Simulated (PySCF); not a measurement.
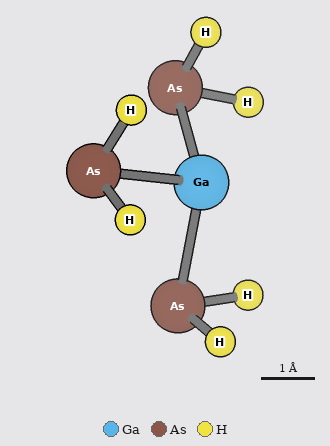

Figure 1. The input geometry (ball-and-stick view, seen at an oblique angle). Sticks mark near contacts.

## Run report: GaAs₃H₆ (charge −1), geometry relaxation

System: GaAs₃H₆, charge −1, multiplicity 2.
Method: PBE0-D3(BJ)/def2-SVP geometry optimisation, gas phase (PySCF 2.14.0).

The input
```
{"job": {"xc": "PBE0", "basis": "def2-SVP", "d3": "d3bj", "grid": 2, "kind": "geom", "shake": 0.01}, "charge": -1, "multiplicity": 2}
Ga     0.271335     0.173574     0.220087
As    -0.694272     1.755154    -1.733711
As    -1.940874    -0.679907     1.477083
As     1.192869    -1.959340    -1.050251
H     -0.892558     2.880892    -0.731880
H      0.717995     2.297483    -1.976191
H     -1.008431    -1.396187     2.485909
H     -1.862181     0.553596     2.392317
H      1.802194    -2.423846     0.276285
H      2.455475    -1.227002    -1.358175
```

The first line tells a small driver script what to run in PySCF; the rest is the geometry in Å.

Command:
```bash
OMP_NUM_THREADS=1 python <driver script> task.json out
```

Log
```
step   0  E = -8634.02356498  max force = 0.019036
step   1  E = -8634.03144002  max force = 0.004472
step   2  E = -8634.03165682  max force = 0.001011
step   3  E = -8634.03167254  max force = 0.000230
step   4  E = -8634.03167867  max force = 0.000188
optimisation converged
```

Trajectory as extended XYZ (Å, eV, eV/Å), 5 frames, from step=0 to step=4
```
10
Properties=species:S:1:pos:R:3:forces:R:3 step=0 energy=-234943.74813
Ga    0.2713    0.1736    0.2201   -0.7815  -0.2782  -0.6212
As   -0.6943    1.7551   -1.7337    0.4815  -0.4042   0.5144
As   -1.9409   -0.6799    1.4771    0.9788   0.2400   0.1363
As    1.1929   -1.9593   -1.0502   -0.7139   0.1784   0.5959
H    -0.8926    2.8809   -0.7319   -0.2068   0.1791   0.1424
H     0.7180    2.2975   -1.9762    0.0314  -0.0380  -0.1900
H    -1.0084   -1.3962    2.4859   -0.2537  -0.0736  -0.1797
H    -1.8622    0.5536    2.3923   -0.1866   0.0112  -0.0971
H     1.8022   -2.4238    0.2763   -0.0140  -0.1596  -0.0177
H     2.4555   -1.2270   -1.3582    0.6648   0.3448  -0.2833
10
Properties=species:S:1:pos:R:3:forces:R:3 step=1 energy=-234943.96242
Ga    0.2840    0.2185    0.2358    0.0100  -0.0494   0.0464
As   -0.6402    1.6598   -1.6283   -0.0030   0.1696   0.0672
As   -1.7927   -0.6458    1.4067   -0.0806   0.0838  -0.0299
As    1.1255   -1.8409   -0.9735    0.2300   0.0655  -0.0609
H    -0.9267    2.8645   -0.7162   -0.0328  -0.0911  -0.0539
H     0.7091    2.2690   -2.0238    0.0157  -0.0514  -0.0201
H    -1.0463   -1.4229    2.4834    0.1113  -0.1262   0.0531
H    -1.9284    0.5439    2.3593   -0.0448   0.0687  -0.0315
H     1.7932   -2.4720    0.2525   -0.0394   0.0016   0.0225
H     2.4640   -1.1996   -1.3944   -0.1662  -0.0711   0.0070
10
Properties=species:S:1:pos:R:3:forces:R:3 step=2 energy=-234943.96832
Ga    0.2836    0.2150    0.2395   -0.0047  -0.0288  -0.0011
As   -0.6394    1.6678   -1.6227    0.0135   0.0219   0.0087
As   -1.7952   -0.6442    1.4098    0.0092  -0.0082   0.0520
As    1.1325   -1.8421   -0.9768    0.0257   0.0040  -0.0011
H    -0.9363    2.8629   -0.7120   -0.0112   0.0031   0.0004
H     0.7169    2.2615   -2.0171   -0.0006  -0.0117  -0.0023
H    -1.0287   -1.4324    2.4796   -0.0109   0.0206  -0.0337
H    -1.9403    0.5590    2.3480   -0.0023  -0.0049  -0.0169
H     1.7897   -2.4688    0.2571   -0.0114   0.0062   0.0031
H     2.4585   -1.2043   -1.4039   -0.0073  -0.0023  -0.0091
10
Properties=species:S:1:pos:R:3:forces:R:3 step=3 energy=-234943.96875
Ga    0.2813    0.2098    0.2389   -0.0077  -0.0118  -0.0065
As   -0.6389    1.6704   -1.6196    0.0053   0.0018   0.0055
As   -1.7971   -0.6467    1.4123   -0.0043  -0.0055   0.0013
As    1.1348   -1.8440   -0.9795   -0.0058  -0.0035  -0.0007
H    -0.9376    2.8644   -0.7080    0.0006   0.0048   0.0008
H     0.7200    2.2583   -2.0126    0.0003   0.0005   0.0011
H    -1.0252   -1.4285    2.4795    0.0015   0.0052   0.0030
H    -1.9436    0.5615    2.3426    0.0029   0.0008  -0.0025
H     1.7895   -2.4662    0.2576    0.0000   0.0037   0.0007
H     2.4581   -1.2047   -1.4097    0.0072   0.0039  -0.0027
10
Properties=species:S:1:pos:R:3:forces:R:3 step=4 energy=-234943.96892
Ga    0.2777    0.2038    0.2372   -0.0042  -0.0004  -0.0030
As   -0.6382    1.6728   -1.6166   -0.0004  -0.0015   0.0017
As   -1.7996   -0.6509    1.4140   -0.0037  -0.0072  -0.0097
As    1.1358   -1.8463   -0.9834   -0.0090  -0.0045  -0.0033
H    -0.9355    2.8660   -0.7033    0.0048   0.0016   0.0010
H     0.7229    2.2568   -2.0075    0.0008   0.0031   0.0022
H    -1.0233   -1.4237    2.4842    0.0015   0.0020   0.0089
H    -1.9466    0.5634    2.3358    0.0029   0.0029   0.0011
H     1.7908   -2.4642    0.2556    0.0036   0.0010  -0.0010
H     2.4573   -1.2034   -1.4145    0.0037   0.0031   0.0020
```

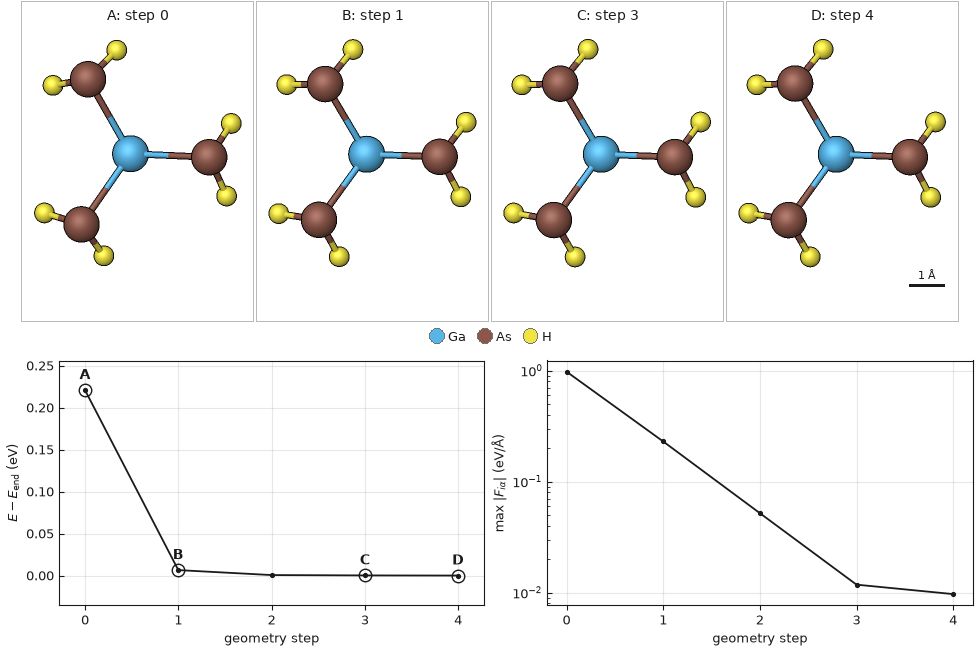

Figure 2. Frames of the relaxation (ball-and-stick view, seen at a tilt) above the curves, on which the letters mark them (steps are counted from 0).

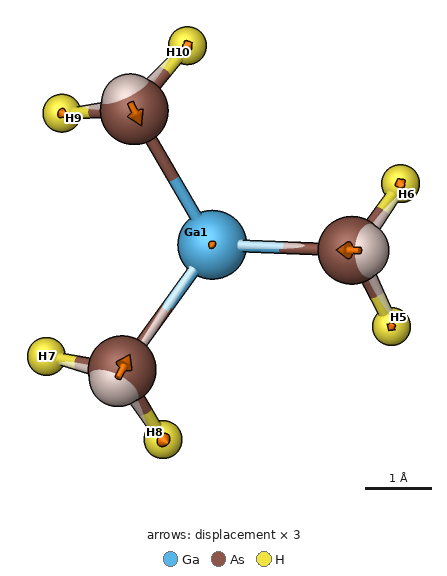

Figure 3. Start (faint) and end (solid) with the displacements as orange arrows, magnified 3 times (ball-and-stick view, seen at a tilt). The two geometries are laid on each other by the best rigid fit. As3 moves most after the best rigid fit: 0.16 Å. By element the largest moves are As 0.16 Å, H 0.10 Å, Ga 0.03 Å. Distances before and after: Ga1–As2 2.693 → 2.536 Å, Ga1–As3 2.684 → 2.536 Å, Ga1–As4 2.648 → 2.536 Å, As4–H10 1.492 → 1.532 Å. Among the angles that change: Ga1–As3–H7 87.5° → 94.5°, Ga1–As4–H9 88.1° → 94.7°, Ga1–As3–H8 88.9° → 95.2°. The energy falls by 0.221 eV in 4 geometry steps. The largest force component goes from 0.98 to 0.0097 eV/Å. (Atoms are counted from 1 in the order of the input.)

Results in brief

| quantity | value |
| --- | --- |
| outcome | converged |
| total energy | −8634.031679 hartree |
| ⟨S²⟩ | 0.753 |
| point group | C1 |
| hardware | 1 CPU thread, shared host |
| wall time | 2.6 min |
| peak memory | 0.94 GiB |

Hardware: one thread of Intel Xeon Platinum 8488C. The machine was shared with other jobs.
